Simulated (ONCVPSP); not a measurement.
**An ONCV potential for Mn, from input to tests**

Aim: build the potential from the settings below, then test how well it stands in for the atom: other configurations, scattering, ghost states and the plane-wave cutoff that it needs.

Program: ONCVPSP 4.0.1. Reference atom: PBE, scalar-relativistic, spherical and spin-unpolarised. All values are calculated.

### 1 The atom and the settings

Typed settings, in words:

| Item | Value |
| --- | --- |
| element | manganese (Mn, Z = 25) |
| type | optimised norm-conserving Vanderbilt (ONCV) |
| frozen core | [Ne] 3s2 |
| valence charge | 13 |
| reference configuration | 3p6 3d5 4s1.75 4p0.25 |
| partial waves | 4s: rc 2.40 bohr, ncon 4, nbas 7, qcut 2.8 1/bohr, 1 projector; 3p+4p: rc 1.25 bohr, ncon 4, nbas 8, qcut 11.1 1/bohr, 2 projectors; 3d: rc 2.00 bohr, ncon 5, nbas 9, qcut 8.3 1/bohr, 2 projectors, debl 0.4 Ha; f scattering state at 0.17 Ha: rc 2.25 bohr, ncon 3, nbas 7, qcut 4.8 1/bohr, 2 projectors, debl 3.1 Ha |
| local potential | polynomial inside 1.05 bohr (lpopt 5, dvloc0 2 Ha) |
| core correction | polynomial model core, fcfact 0.25 |

The nodes and maxima of the atom's own shells, from an earlier all-electron run, set the scale for the radii.

All-electron outer shells of the reference configuration (PBE, scalar-relativistic, ld1.x):

```tsv
shell	level (eV)	outermost node (bohr)	outermost maximum (bohr)
2p	-630.60	–	0.19
3s	-86.31	0.34	0.74
3p	-55.03	0.31	0.75
3d	-7.19	–	0.76
4s	-5.38	1.05	2.51
4p	-1.58	1.16	3.38
```

### 2 The generation run

Contents of Mn.dat:

```
# ATOM AND REFERENCE CONFIGURATION
# atsym  z   nc   nv     iexc    psfile
  Mn 25.00    4    4        4      upf
#
#   n    l    f
    1    0    2.00
    2    0    2.00
    2    1    6.00
    3    0    2.00
    3    1    6.00
    3    2    5.00
    4    0    1.75
    4    1    0.25
#
# PSEUDOPOTENTIAL AND OPTIMIZATION
# lmax
    3
#
#   l,   rc,      ep,       ncon, nbas, qcut
    0    2.40    0.00    4    7    2.80
    1    1.25    0.00    4    8   11.10
    2    2.00    0.00    5    9    8.30
    3    2.25    0.17    3    7    4.80
#
# LOCAL POTENTIAL
# lloc, lpopt,  rc(5),   dvloc0
    4    5    1.05    2.00
#
# VANDERBILT-KLEINMAN-BYLANDER PROJECTORs
# l, nproj, debl
    0    1    1.30
    1    2    2.70
    2    2    0.40
    3    2    3.10
#
# MODEL CORE CHARGE
# icmod, fcfact, rcfact
    1    0.25    0.00
#
# LOG DERIVATIVE ANALYSIS
# epsh1, epsh2, depsh
   -4.00    5.00    0.02
#
# OUTPUT GRID
# rlmax, drl
    6.00    0.01
#
# TEST CONFIGURATIONS
# ncnf
    4
# nvcnf
#   n    l    f
    4
    3    1    6.00
    3    2    5.00
    4    0    2.00
    4    1    0.00
#
    4
    3    1    6.00
    3    2    5.00
    4    0    1.00
    4    1    0.00
#
    4
    3    1    6.00
    3    2    5.00
    4    0    0.00
    4    1    0.00
#
    4
    3    1    6.00
    3    2    5.50
    4    0    1.50
    4    1    0.00
#
```

Command:

```bash
$ oncvpsp.x < Mn.dat > Mn.out
```

What the program wrote to Mn.out (without the consistency checks and plot data):

```text
ONCVPSP  (Optimized Norm-Conservinng Vanderbilt PSeudopotential)
scalar-relativistic version 4.0.1

#   n    l    f        energy (Ha)
    1    0    2.00    -2.3629759E+02
    2    0    2.00    -2.7354778E+01
    2    1    6.00    -2.3174241E+01
    3    0    2.00    -3.1719220E+00
    3    1    6.00    -2.0222221E+00
    3    2    5.00    -2.6419603E-01
    4    0    1.75    -1.9765411E-01
    4    1    0.25    -5.8147021E-02

Reference configufation results
  iterations    34
  all-electron total energy (Ha)   -1.15826117D+03

Begin loop to  construct optimized pseudo wave functions
and semi-local pseudopoentials for all angular momenta

Calculating optimized projector #   1

 for l=   0

    Fraction of norm inside rc  0.319371
    Optimizing pswf for qcut=   2.79 a_B^-1,  ecut=   3.90 Ha
    Residual kinetic energy error=  8.60D-04 Ha

    Energy error per electron        Cutoff
         Ha          eV             Ha
         0.01000     0.27211        2.24
         0.00100     0.02721        3.90
         0.00010     0.00272       14.59
         0.00001     0.00027       19.81

Calculating optimized projector #   1

 for l=   1

    Fraction of norm inside rc  0.842628
    Optimizing pswf for qcut=  11.09 a_B^-1,  ecut=  61.52 Ha
    Residual kinetic energy error=  2.33D-08 Ha

    Energy error per electron        Cutoff
         Ha          eV             Ha
         0.01000     0.27211       23.48
         0.00100     0.02721       30.42
         0.00010     0.00272       36.49
         0.00001     0.00027       41.46

Calculating optimized projector #   2

 for l=   1

    Fraction of norm inside rc  0.015272
    Optimizing pswf for qcut=  11.09 a_B^-1,  ecut=  61.52 Ha
    Residual kinetic energy error=  1.07D-08 Ha

    Energy error per electron        Cutoff
         Ha          eV             Ha
         0.01000     0.27211       13.22
         0.00100     0.02721       21.16
         0.00010     0.00272       28.15
         0.00001     0.00027       33.86

   Wellstate for l =  2  n =  4
     eigenvalue =   0.1358
     asymptotic potential =   0.6358
     half-point radius = 10.2622

Calculating optimized projector #   1

 for l=   2

    Fraction of norm inside rc  0.875536
    Optimizing pswf for qcut=   8.29 a_B^-1,  ecut=  34.39 Ha
    Residual kinetic energy error=  9.34D-06 Ha

    Energy error per electron        Cutoff
         Ha          eV             Ha
         0.01000     0.27211       23.55
         0.00100     0.02721       27.92
         0.00010     0.00272       31.09
         0.00001     0.00027       35.40

Calculating optimized projector #   2

 for l=   2

    Fraction of norm inside rc  0.034440
    Optimizing pswf for qcut=   8.29 a_B^-1,  ecut=  34.39 Ha
    Residual kinetic energy error=  1.65D-06 Ha

    Energy error per electron        Cutoff
         Ha          eV             Ha
         0.01000     0.27211       17.46
         0.00100     0.02721       23.69
         0.00010     0.00272       28.40
         0.00001     0.00027       31.95

   Wellstate for l =  3  n =  4
     eigenvalue =   0.1700
     asymptotic potential =   0.6700
     half-point radius = 14.4342

   Wellstate for l =  3  n =  6
     eigenvalue =   3.2700
     asymptotic potential =   3.7700
     half-point radius =  4.0494

Calculating optimized projector #   1

 for l=   3

    Fraction of norm inside rc  0.000833
    Optimizing pswf for qcut=   4.80 a_B^-1,  ecut=  11.52 Ha
    Residual kinetic energy error=  9.13D-08 Ha

    Energy error per electron        Cutoff
         Ha          eV             Ha
         0.01000     0.27211        0.39
         0.00100     0.02721        0.93
         0.00010     0.00272        2.29
         0.00001     0.00027        5.56

Calculating optimized projector #   2

 for l=   3

    Fraction of norm inside rc  0.216394
    Optimizing pswf for qcut=   4.80 a_B^-1,  ecut=  11.52 Ha
    Residual kinetic energy error=  1.44D-02 Ha

    Energy error per electron        Cutoff
         Ha          eV             Ha
         0.01000     0.27211       12.19
         0.00100     0.02721       35.94
         0.00010     0.00272       58.91

Construct Vanderbilt / Kleinmman-Bylander projectors

B matrix Hermiticity error, ll=   1
   1   2    1.0408E-04

  Orthonormal projector coefficients  1.8090E+00 -5.2988E-01

B matrix Hermiticity error, ll=   2
   1   2    1.6740E-05

  Orthonormal projector coefficients -4.2319E+00 -1.7821E+00

B matrix Hermiticity error, ll=   3
   1   2   -3.4106E-06

  Orthonormal projector coefficients -9.0398E+00 -1.9326E+00

Model core correction analysis
  based on d2Exc/dn_idn_j

d2excae - all-electron derivatives

   -3.766430D-02   -2.746308D-02   -2.406013D-03   -8.484620D-04
   -2.749585D-02   -2.480482D-02   -4.926603D-03   -1.374071D-03
   -2.617173D-03   -5.861238D-03   -7.643182D-03   -2.201533D-03
   -9.636953D-04   -1.992167D-03   -2.909533D-03   -8.743989D-04

d2excps - pseudofunction derivatives with no core correction

   -4.634608D-02   -3.068553D-02   -1.980968D-03   -1.124459D-03
   -3.071885D-02   -2.939590D-02   -5.128369D-03   -1.326661D-03
   -2.195633D-03   -6.078730D-03   -7.808339D-03   -2.208993D-03
   -1.241659D-03   -1.955141D-03   -2.929150D-03   -9.022659D-04

rms 2nd derivative error    2.714027E-03

Polynomial model core charge

d2excps - pseudofunction derivatives with core correction

   -3.809366D-02   -2.680781D-02   -1.893300D-03   -9.201861D-04
   -2.684028D-02   -2.652424D-02   -4.951965D-03   -1.247742D-03
   -2.104424D-03   -5.886589D-03   -7.581023D-03   -2.141041D-03
   -1.035400D-03   -1.865792D-03   -2.849158D-03   -8.687233D-04

rms 2nd derivative error    5.350454E-04

Pseudoatom total energy  -71.939182

Diagnostic tests using Vanderbilt-Kleinman-Bylander pseudopotentials
  1 or more projectors used as specified by nproj input data

   l    rcore       rmatch      e in        delta e   norm test  slope test

   0   2.4136833   2.4869679  -0.1976541  -0.0000005   1.0000001   0.9998635

   1   1.2574780   1.2956577  -2.0222221  -0.0000060   1.0001439   1.0001629
   1   1.2574780   1.2956577  -0.0581470   0.0000028   1.0000795   1.0000690

   2   2.0051316   2.0660117  -0.2641960  -0.0000007   1.0000847   1.0000910
   2   2.0051316   2.0660117   0.1358040   0.0000005   1.0001416   1.0001416

   3   2.2599691   2.3285866   0.1700000  -0.0000471   1.0000005   1.0000005
   3   2.2599691   2.3285866   3.2700000  -0.0000653   0.9975044   0.9975044

 Testing for bound ghosts
   n   l    E NL Schr. Eq   E Basis Diag.   E Cutoff

       0                       -3.387710     21.42  WARNING - GHOST(-)
   1   0       -0.197655       -0.193533     21.42

   2   1       -2.022228       -2.022124    191.78
   3   1       -0.058144        0.306891    191.78

   3   2       -0.264197       -0.263817    110.38

 Testing for highly-localized positive-energy ghosts
       l    <radius>/rc     E Basis Diag.   E Cutoff

       3        0.470525        2.840430     57.02  WARNING - GHOST(+)

Test configuration 0

   n   l     f        eae           eps        diff
   1   0  2.0000 -236.29758741
   2   0  2.0000  -27.35477756
   2   1  6.0000  -23.17424098
   3   0  2.0000   -3.17192197
   3   1  6.0000   -2.02222207   -2.02222803   -5.96D-06
   3   2  5.0000   -0.26419603   -0.26419678   -7.46D-07
   4   0  1.7500   -0.19765411   -0.19765457   -4.57D-07
   4   1  0.2500   -0.05814702   -0.05814417    2.85D-06

    Total energies and differences
      AE_ref= -1.15826117D+03  AE_tst= -1.15826117D+03  dif=  0.00D+00
      PS_ref= -7.19391823D+01  PS_tst= -7.19391823D+01  dif=  6.96D-13
      PSP excitation error= -6.96D-13

Test configuration 1

   n   l     f        eae           eps        diff
   1   0  2.0000 -236.28156533
   2   0  2.0000  -27.33959878
   2   1  6.0000  -23.15901013
   3   0  2.0000   -3.15601129
   3   1  6.0000   -2.00626481   -2.00707361   -8.09D-04
   3   2  5.0000   -0.24883309   -0.24906295   -2.30D-04
   4   0  2.0000   -0.18768735   -0.18764511    4.22D-05

    Total energies and differences
      AE_ref= -1.15826117D+03  AE_tst= -1.15829576D+03  dif= -3.46D-02
      PS_ref= -7.19391823D+01  PS_tst= -7.19737646D+01  dif= -3.46D-02
      PSP excitation error= -4.26D-06

Test configuration 2

   n   l     f        eae           eps        diff
   1   0  2.0000 -236.58646210
   2   0  2.0000  -27.63769634
   2   1  6.0000  -23.45768062
   3   0  2.0000   -3.45823770
   3   1  6.0000   -2.30896586   -2.30713305    1.83D-03
   3   2  5.0000   -0.54785911   -0.54758239    2.77D-04
   4   0  1.0000   -0.43650685   -0.43667494   -1.68D-04

    Total energies and differences
      AE_ref= -1.15826117D+03  AE_tst= -1.15798646D+03  dif=  2.75D-01
      PS_ref= -7.19391823D+01  PS_tst= -7.16644188D+01  dif=  2.75D-01
      PSP excitation error= -5.36D-05

Test configuration 3

psatom: WARNING lschvkbb convergence error n,l,iter=   3   1   5
ea(ii),et,emin,emax -6.843811E-02 -7.528192E-02 -7.528192E-02 -7.528192E-02
run_config: WARNING for fully non-local PS atom, stg. 1
 WARNING no output for configuration 4

Test configuration 4

   n   l     f        eae           eps        diff
   1   0  2.0000 -236.19642943
   2   0  2.0000  -27.24249840
   2   1  6.0000  -23.06302803
   3   0  2.0000   -3.07014699
   3   1  6.0000   -1.92333184   -1.92158610    1.75D-03
   3   2  5.5000   -0.17975637   -0.18039746   -6.41D-04
   4   0  1.5000   -0.16841615   -0.16850747   -9.13D-05

    Total energies and differences
      AE_ref= -1.15826117D+03  AE_tst= -1.15831347D+03  dif= -5.23D-02
      PS_ref= -7.19391823D+01  PS_tst= -7.19916880D+01  dif= -5.25D-02
      PSP excitation error=  2.11D-04
```

Wall time 5.2 s (1 thread of AMD EPYC 7R43, shared host).

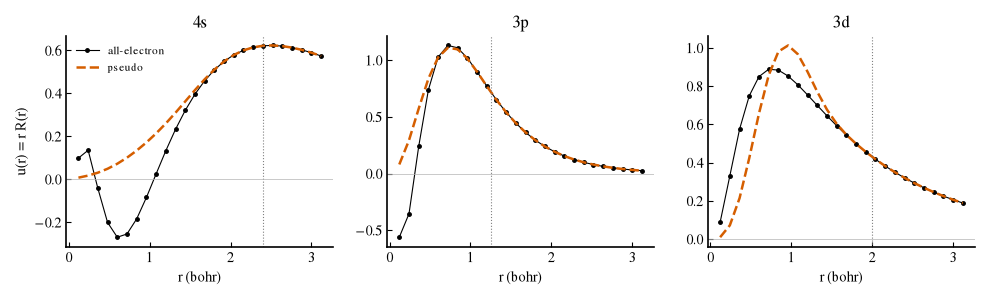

All-electron and pseudo partial waves (4s, 3p, 3d), with the matching radii dotted. The curves join 26 sampled radii, too few to resolve the innermost nodes.

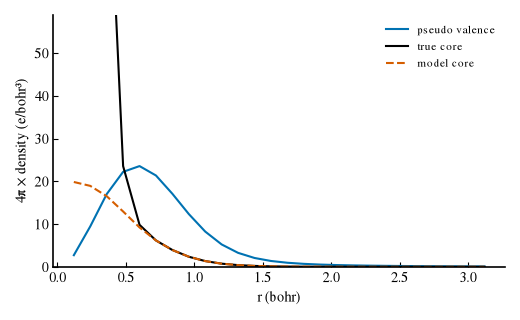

Valence density, true core and model core. The true core is left out near the nucleus, where the program caps it.

### 3 The configuration tests of the same run

1 test gave no usable energy difference (3p6 3d5 4s0 4p0).

Excitation and ionisation energies from 3p6 3d5 4s1.75 4p0.25, with the error of the potential.

```tsv
valence configuration	charge	ΔE all-electron (eV)	error AE − PS (meV)
3p6 3d5 4s2 4p0	0	-0.941	-0.1
3p6 3d5 4s1 4p0	+1	7.475	-1.5
3p6 3d5.5 4s1.5 4p0	0	-1.423	+5.7
```

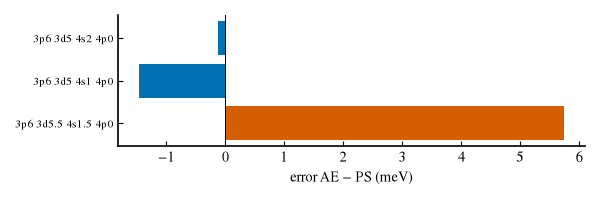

Error of the potential in each test configuration.

### 4 Scattering by logarithmic derivatives

Taken from the files of the generation run. The phase is arctan(r·R′/R) of the radial function R, unwrapped, with energies in Ha. A pole is an energy at which the radial function vanishes at the test radius. The pseudo phase is shifted by a multiple of π to meet the all-electron one at the reference energy. Levels narrower than the energy grid can be missing from the poles. The last column is the largest difference on the grid between −0.5 and +0.5 Ha.

```tsv
channel	radius (bohr)	reference (Ha)	poles AE	poles PS	window around the reference with phases within 0.05 rad (Ha)	largest difference near zero (rad)
s	2.44	-0.20	-3.16, 1.09	-3.38, 0.97, 3.78	-3.1 to 1.3	0.007
p	1.27	-0.06	-0.78	-0.78	the whole range	0.000
d	2.03	-0.26	-0.04, 3.85	-0.04, 3.91	the whole range	0.000
f	2.29	0.17	2.90	2.70, 2.96	below 2.7	0.000
```

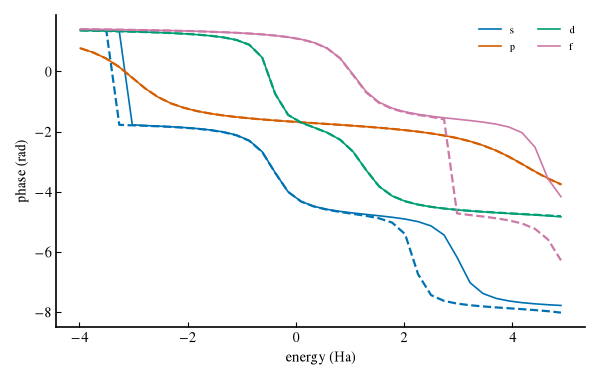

All-electron (solid) and pseudo (dashed) phases against energy.

### 5 Convergence and ghost test

Read off the output, the cutoffs (Ha) at which the residual kinetic energy of the hardest occupied pseudo-wave falls to 1 and 0.1 mHa per electron: 30 Ha and 36 Ha.

The program's own ghost test: GHOST(-) flagged for s at -92.2 eV; GHOST(+) flagged for f at 77.3 eV.

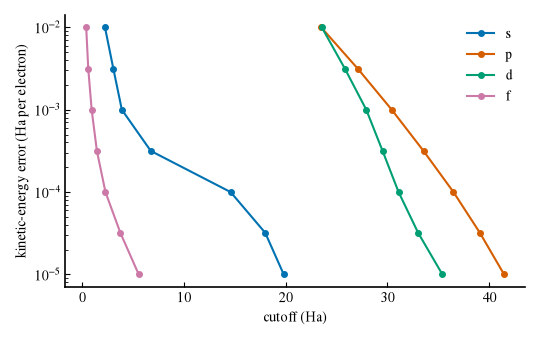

Convergence profile of the first projector's wave in each channel.

### 6 Outcome

| quantity | value |
| --- | --- |
| cutoffs for 1 and 0.1 mHa per electron, occupied waves | 30 Ha and 36 Ha |
| bound ghosts | s at -92.18 eV |
| GHOST(+) flags | f at 77 eV |
| largest test error (AE − PS) | +5.7 meV, for 3p6 3d5.5 4s1.5 4p0 (1 test unsolved) |
| largest phase difference near zero energy, channels read | 0.007 rad |
| rms error of d²Exc/dn², without and with the model core | 2.71 and 0.54 mHa |

**Reading.** A bound ghost (s) makes it unfit for use: electrons can fall into a state that the atom doesn't have. By total energies transferability is good where solved: the largest error is 5.7 meV on 1.4 eV, for 3p6 3d5.5 4s1.5 4p0. Atomic tests can pass in spite of a ghost, since they solve only for the levels asked. Of the tests 1 gave no usable energy difference, which is a warning in itself. By its cutoff, 30 Ha for the looser tolerance, it is of middling hardness. Near zero energy the phases of the channels with partial waves agree within 0.007 rad. The program also flags highly localised states, GHOST(+) (f).
